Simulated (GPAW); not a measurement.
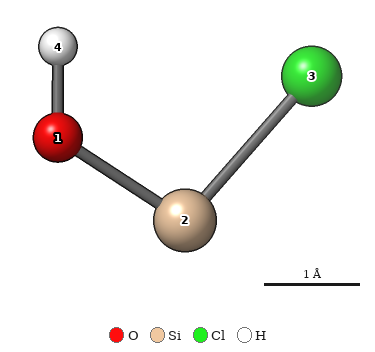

Fig. 1: The structure as given in the input (ball-and-stick view, seen at a tilt; atoms are numbered from 1 in the order of the input). Bond lengths as drawn: Cl–Si 2.11 Å, H–O 0.96 Å and O–Si 1.64 Å.

# Property calculation, with input and output: SiHClO

System: SiHClO, SMILES O[Si]Cl.
Method: PBE/real-space grid, RKS, dispersion D3(0), scalar-relativistic datasets (GPAW 26.7.0).

The geometry comes from this level: PBE0-D4/def2-TZVP. Figures and captions count atoms from 1; the log counts them from 0 in places.

The program's output:
```
___ ___ ___ _ _ _
 |   |   |_  | | | |
 | | | | | . | | | |
 |__ |  _|___|_____|  26.7.0
 |___|_|

units:  Angstrom and eV
cores:  1
OpenMP: False

Versions:
  Python: 3.12.14
  ASE:    3.29.0
  Numpy:  2.5.5
  Scipy:  1.18.1
  Libxc:  7.0.0

        _gpaw.cpython-312-x86_64-linux-gnu.so

Input parameters:
  h: 0.16
  maxiter: 150
  mode: fd
  xc: PBE

System changes: positions, numbers, cell, pbc, initial_charges, initial_magmoms

Initialize ...

species:
  O:
    name:    Oxygen
    Z:       8.0
    valence: 6
    core:    2
    charge:  0.0  # [|e|]
    file:    O.PBE.gz
    compensation charges:
      type: gauss
      rc: 0.21  # [Å]
      lmax: 2
    cutoffs:
      filter: 1.17  # [Å]
      core: 0.83  # [Å]
    projectors
    | kind |    occ | energy [eV] | rcut [Å] |
    |------|--------|-------------|----------|
    |   2s |  2.000 |     -23.961 |    0.688 |
    |   2p |  4.000 |      -9.029 |    0.598 |
    |    s |        |       3.251 |    0.688 |
    |    p |        |      18.182 |    0.598 |
    |    d |        |       0.000 |    0.619 |

    Using partial waves for O as LCAO basis

  Si:
    name:    Silicon
    Z:       14.0
    valence: 4
    core:    10
    charge:  0.0  # [|e|]
    file:    Si.PBE.gz
    compensation charges:
      type: gauss
      rc: 0.33  # [Å]
      lmax: 2
    cutoffs:
      filter: 1.86  # [Å]
      core: 2.06  # [Å]
    projectors
    | kind |    occ | energy [eV] | rcut [Å] |
    |------|--------|-------------|----------|
    |   3s |  2.000 |     -10.812 |    1.058 |
    |   3p |  2.000 |      -4.081 |    1.058 |
    |    s |        |      16.399 |    1.058 |
    |    p |        |      23.130 |    1.058 |
    |    d |        |       0.000 |    1.058 |

    Using partial waves for Si as LCAO basis

  Cl:
    name:    Chlorine
    Z:       17.0
    valence: 7
    core:    10
    charge:  0.0  # [|e|]
    file:    Cl.PBE.gz
    compensation charges:
      type: gauss
      rc: 0.25  # [Å]
      lmax: 2
    cutoffs:
      filter: 1.40  # [Å]
      core: 1.49  # [Å]
    projectors
    | kind |    occ | energy [eV] | rcut [Å] |
    |------|--------|-------------|----------|
    |   3s |  2.000 |     -20.689 |    0.794 |
    |   3p |  5.000 |      -8.594 |    0.794 |
    |    s |        |       6.523 |    0.794 |
    |    p |        |      18.617 |    0.794 |
    |    d |        |       0.000 |    0.794 |

    Using partial waves for Cl as LCAO basis

  H:
    name:    Hydrogen
    Z:       1.0
    valence: 1
    core:    0
    charge:  0.0  # [|e|]
    file:    H.PBE.gz
    compensation charges:
      type: gauss
      rc: 0.15  # [Å]
      lmax: 2
    cutoffs:
      filter: 0.85  # [Å]
      core: 0.53  # [Å]
    projectors
    | kind |    occ | energy [eV] | rcut [Å] |
    |------|--------|-------------|----------|
    |   1s |  1.000 |      -6.494 |    0.476 |
    |    s |        |      20.717 |    0.476 |
    |    p |        |       0.000 |    0.476 |

    Using partial waves for H as LCAO basis

Reference energy: -22494.636109  # eV

Spin-paired calculation

Convergence criteria:
 Maximum [total energy] change in last 3 cyles: 0.0005 eV / valence electron
 Maximum integral of absolute [dens]ity change: 0.0001 electrons / valence electron
 Maximum integral of absolute [eigenst]ate change: 4e-08 eV^2 / valence electron
 Maximum number of scf [iter]ations: 150
 (Square brackets indicate name in SCF output, whereas a 'c' in
 the SCF output indicates the quantity has converged.)

Symmetries present (total): 1

  ( 1  0  0)
  ( 0  1  0)
  ( 0  0  1)

1 k-point (Gamma)
1 k-point in the irreducible part of the Brillouin zone
       k-points in crystal coordinates                weights
   0:     0.00000000    0.00000000    0.00000000          1/1

Wave functions: Uniform real-space grid
  Kinetic energy operator: 6*3+1=19 point O(h^6) finite-difference Laplacian
  ScaLapack parameters: grid=1x1, blocksize=None
  Wavefunction extrapolation:
    Improved wavefunction reuse through dual PAW basis

Occupation numbers: # Zero width

Eigensolver
   Davidson(niter=2)

Densities:
  Coarse grid: 80*72*72 grid
  Fine grid: 160*144*144 grid
  Total Charge: 0.000000

Density mixing:
  Method: separate
  Backend: msr1
  Linear mixing parameter: 0.05
  old densities: 10
  Width of damping distribution: 1.1
  Damping of long wavelength oscillations: 1  # (no daming)

Hamiltonian:
  XC and Coulomb potentials evaluated on a 160*144*144 grid
  Using the PBE Exchange-Correlation functional
  Interpolation: tri-quintic (5. degree polynomial)
  Poisson solver: FastPoissonSolver using
    Stencil: 6*3+1=19 point O(h^6) finite-difference Laplacian
    FFT axes: []
    FST axes: [np.int64(1), np.int64(2), np.int64(0)]

XC parameters: PBE with 2 nearest neighbor stencil

Memory estimate:
  Process memory now: 460.35 MiB
  Calculator: 299.62 MiB
    Density: 150.93 MiB
      Arrays: 80.50 MiB
      Localized functions: 9.67 MiB
      Mixer: 60.77 MiB
    Hamiltonian: 53.36 MiB
      Arrays: 52.65 MiB
      XC: 0.00 MiB
      Poisson: 0.00 MiB
      vbar: 0.71 MiB
    Wavefunctions: 95.33 MiB
      Arrays psit_nG: 39.50 MiB
      Eigensolver: 54.70 MiB
      Projections: 0.00 MiB
      Projectors: 1.12 MiB

Total number of cores used: 1

Number of atoms: 4
Number of atomic orbitals: 13
Number of bands in calculation: 13
Number of valence electrons: 18
Bands to converge: occupied

... initialized

Initializing position-dependent things.

Density initialized from atomic densities
Creating initial wave functions:
  13 bands from LCAO basis set

        .------------------------------.
       /|                              |
      / |                              |
     /  |                              |
    /   |                              |
   /    |                              |
  /     |                              |
 *      |                              |
 |      |                              |
 |      |                              |
 |      |        Si    Cl              |
 |      |        O H                   |
 |      |                              |
 |      |                              |
 |      .------------------------------.
 |     /                              /
 |    /                              /
 |   /                              /
 |  /                              /
 | /                              /
 |/                              /
 *------------------------------*

Atomic positions and initial magnetic moments

Positions:
   0 O      5.000000    6.239900    5.471300    ( 0.0000,  0.0000,  0.0000)
   1 Si     5.477600    5.000000    6.427000    ( 0.0000,  0.0000,  0.0000)
   2 Cl     7.574100    5.088700    6.201400    ( 0.0000,  0.0000,  0.0000)
   3 H      5.651000    6.770100    5.000000    ( 0.0000,  0.0000,  0.0000)

Unit cell:
           periodic     x           y           z      points  spacing
  1. axis:    no    12.574100    0.000000    0.000000    80     0.1572
  2. axis:    no     0.000000   11.770100    0.000000    72     0.1635
  3. axis:    no     0.000000    0.000000   11.427000    72     0.1587

  Lengths:  12.574100  11.770100  11.427000
  Angles:   90.000000  90.000000  90.000000

Effective grid spacing dv^(1/3) = 0.1598

iter:   1 00:00:05   -20.974352
iter:   2 00:00:07   -20.542081   +0.16  -0.85
iter:   3 00:00:09   -19.166489   +0.50  -0.90
iter:   4 00:00:11   -19.147376   -0.21  -1.28
iter:   5 00:00:12   -19.156797   -0.54  -1.49
iter:   6 00:00:14   -19.150797   -1.19  -2.02
iter:   7 00:00:16   -19.150093c  -1.71  -2.34
iter:   8 00:00:18   -19.150196c  -2.40  -2.78
iter:   9 00:00:20   -19.150222c  -2.66  -3.12
iter:  10 00:00:22   -19.150232c  -3.33  -3.55
iter:  11 00:00:24   -19.150238c  -3.87  -3.93
iter:  12 00:00:26   -19.150240c  -4.26  -4.17c
iter:  13 00:00:28   -19.150241c  -4.62  -4.58c
iter:  14 00:00:30   -19.150241c  -5.08  -4.61c
iter:  15 00:00:31   -19.150241c  -5.18  -4.53c
iter:  16 00:00:33   -19.150241c  -5.85  -4.79c
iter:  17 00:00:35   -19.150241c  -6.11  -5.24c
iter:  18 00:00:37   -19.150241c  -6.51  -5.08c
iter:  19 00:00:39   -19.150241c  -6.63  -5.01c
iter:  20 00:00:41   -19.150241c  -6.90  -5.34c
iter:  21 00:00:43   -19.150241c  -7.60c -5.26c

Converged after 21 iterations.

Dipole moment: (-0.042898, 0.147849, -0.114661) |e|*Ang

Energy contributions relative to reference atoms: (reference = -22494.636109)

Kinetic:        +23.425524
Potential:      -25.579749
External:        +0.000000
XC:             -17.488081
Entropy (-ST):   +0.000000
Local:           +0.492065
SIC:             +0.000000
--------------------------
Free energy:    -19.150241
Extrapolated:   -19.150241

 Band  Eigenvalues  Occupancy
    0    -25.87188    2.00000
    1    -20.59568    2.00000
    2    -14.38288    2.00000
    3    -11.40351    2.00000
    4     -9.40424    2.00000
    5     -9.33221    2.00000
    6     -8.16074    2.00000
    7     -7.94435    2.00000
    8     -6.59588    2.00000
    9     -2.90688    0.00000
   10     -0.97533    0.00000
   11     -0.57422    0.00000
   12      0.28957    0.00000

Fermi level: -4.75138

Gap: 3.689 eV
Transition (v -> c):
  (s=0, k=0, n=8, [0.00, 0.00, 0.00]) -> (s=0, k=0, n=9, [0.00, 0.00, 0.00])
No difference between direct/indirect transitions
Energy                  -19.16567 eV

Forces in eV/Ang:
  0 O    -0.67925    0.33513   -0.21058
  1 Si   -0.06394   -0.64177    0.51721
  2 Cl    0.39178   -0.01316   -0.00728
  3 H     0.38561    0.33516   -0.29435

Forces (eV/Ang)
O    -0.6869    0.3386   -0.2128
Si   -0.0655   -0.6435    0.5187
Cl    0.4010   -0.0166   -0.0052
H     0.3856    0.3369   -0.2957
Dipole: 0.922 D
HOMO                    -6.596 eV
LUMO: -2.907 eV
Gap: 3.689 eV
O  charge  -0.259  volume ratio  0.923
Si charge   0.255  volume ratio  0.875
Cl charge  -0.154  volume ratio  1.009
H  charge   0.160  volume ratio  0.686
```

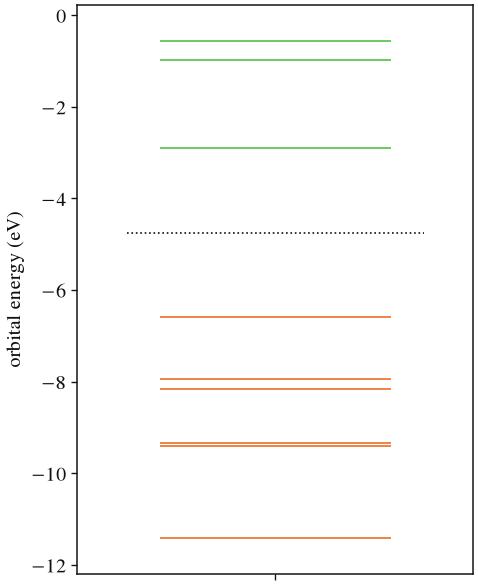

Fig. 2: Orbital energies near the frontier; the dotted line parts filled from empty levels, and levels within 0.02 eV of each other stand side by side. Highest filled −6.60 eV, lowest empty −2.91 eV, 3.69 eV apart.

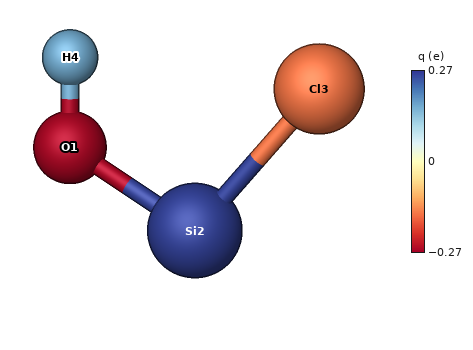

Fig. 3: Hirshfeld charges, as the colour of each atom (ball-and-stick view, seen at a tilt; atoms are numbered from 1 in the order of the input). By element: O −0.26, Si +0.26, Cl −0.15 and H +0.16 e.

This output came from the following input.

The input (run.py):
```python
import numpy as np
from ase import Atoms
from ase.calculators.mixing import SumCalculator
from ase.units import Bohr, Debye
from dftd3.ase import DFTD3
from gpaw import GPAW
from gpaw.analyse.hirshfeld import HirshfeldPartitioning

positions_bohr = np.array(
              [[ -1.723052,   0.850755,  -0.583358],
               [ -0.820519,  -1.492317,   1.222653],
               [  3.141292,  -1.324698,   0.796331],
               [ -0.492841,   1.852687,  -1.473986]])
atoms = Atoms("OSiClH", positions=positions_bohr * Bohr)
atoms.center(vacuum=5.0)

calc = GPAW(mode="fd", maxiter=150, legacy_gpaw=True, xc="PBE", h=0.16, txt="-")
atoms.calc = SumCalculator([DFTD3(method="PBE", damping="d3zero"), calc])

energy = atoms.get_potential_energy()
print(f"Energy                  {energy:.5f} eV")
forces = atoms.get_forces()
print("Forces (eV/Ang)")
for symbol, f in zip(atoms.symbols, forces):
    print(f'{symbol:2} {f[0]:9.4f} {f[1]:9.4f} {f[2]:9.4f}')
dipole = calc.get_dipole_moment(atoms) / Debye
print(f"Dipole: {np.linalg.norm(dipole):.3f} D")
homo, lumo = calc.get_homo_lumo()
print(f"HOMO                    {homo:.3f} eV")
print(f"LUMO: {lumo:.3f} eV")
print(f"Gap: {lumo - homo:.3f} eV")
hirshfeld = HirshfeldPartitioning(calc)
charges = hirshfeld.get_charges()
volumes = hirshfeld.get_effective_volume_ratios()
for symbol, q, v in zip(atoms.symbols, charges, volumes):
    print(f'{symbol:2} charge {q:7.3f}  volume ratio {v:6.3f}')
```

Command:
```bash
python run.py
```

Key numbers:

| quantity | value |
| --- | --- |
| outcome | converged |
| energy relative to the program's reference atoms | −19.1657 eV |
| dispersion energy | −0.000567 hartree |
| largest force | 0.829 eV/Å |
| HOMO | −6.60 eV |
| LUMO | −2.91 eV |
| dipole moment | 0.92 D |
| hardware | 1 thread of Intel Xeon (Granite Rapids), 16 GiB of memory available, shared host |
| wall time | 47 s |
| peak memory | 0.95 GiB |
